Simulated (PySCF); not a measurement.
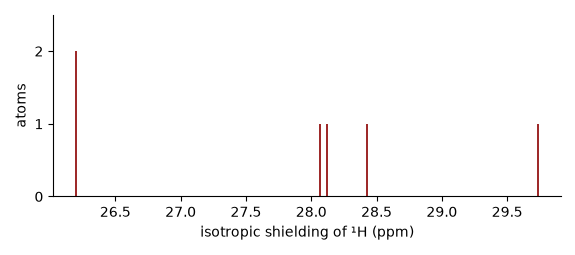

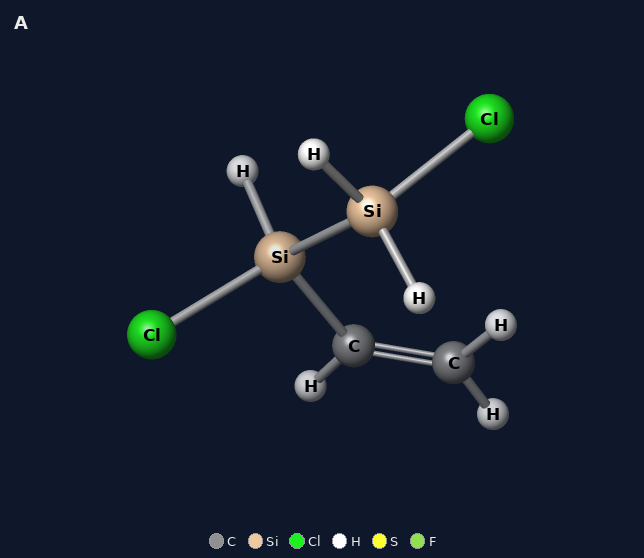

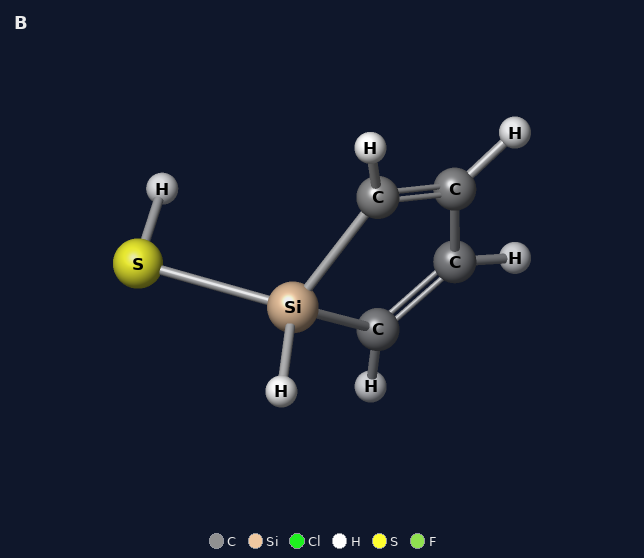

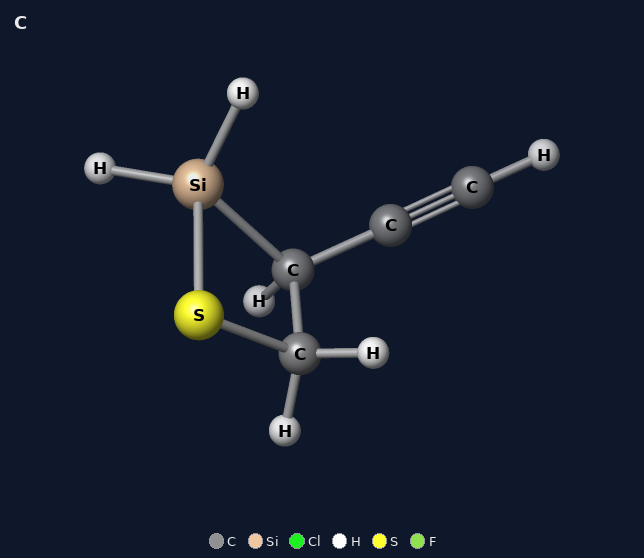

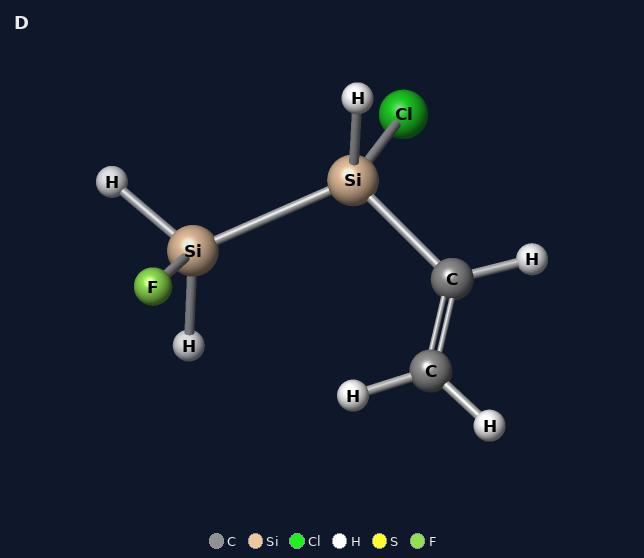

The sticks are computed shieldings of one of the molecules, for one fixed geometry (GFN2-xTB) with near-equal lines merged to their mean. Low shielding means a high chemical shift. Method: GIAO PBE0/pcSseg-1 NMR shielding, non-relativistic, gas phase (PySCF 2.14.0).

Which molecule gives this pattern?

C, `C#C[C@H]1CS[SiH2]1`. Its 6 H atoms give lines at 26.20 (2 atoms), 28.07, 28.12, 28.42, 29.74 ppm.

The geometry is semi-empirical. Around Si such bond lengths and angles can be off by a tenth of an ångström or more and by several degrees, and values that hang on the shape move with them.

Run times: 4 timed runs behind this (PBE0/pcSseg-1 NMR shielding; inputs of 12 atoms) took 32 to 40 s of wall time each, on one thread of Arm Neoverse N1. The hosts were shared with other jobs.
